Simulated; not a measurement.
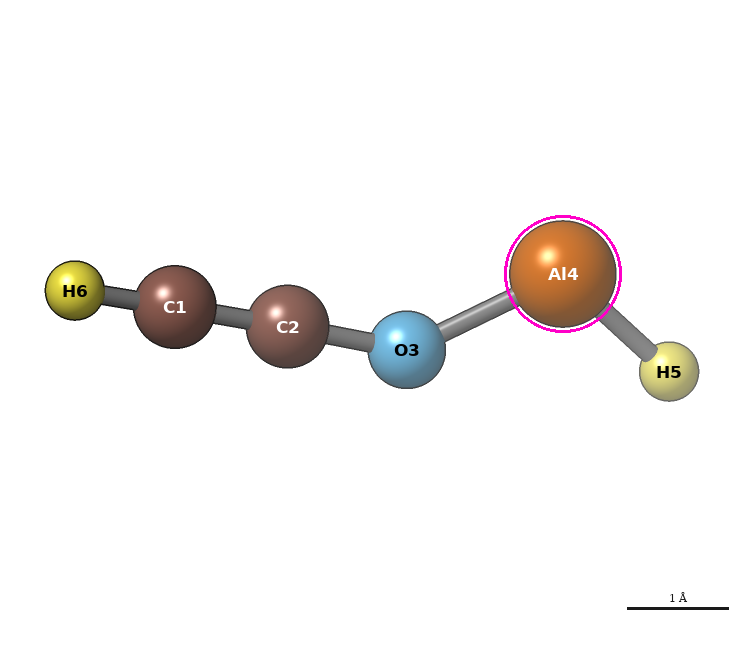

Orthographic view. Atoms fade into the background with distance from the viewer. State: neutral, doublet. Computed geometry: PBE0-D4/def2-TZVP optimisation. No frequency run is at hand to confirm it as a minimum.

### Which atoms are bonded to the circled atom?

The circled atom is Al4; it is bonded to O3, H5.

### What is the shortest path along bonds from the circled atom to C1?

Al4–O3–C2–C1, 3 bonds; through space the two are 3.97 Å apart.

### Which atom is farthest from the viewer?

H5, 1.0 Å behind the mean position.

### Which two atoms are farthest apart in space?

H5 and H6, 6.27 Å.

Cost: the PBE0-D4/def2-TZVP run behind this (6 atoms in its input) needed 25 s of wall time on 2 threads of Arm Neoverse V2. The host was shared, so the time is rough. The program was a development build.
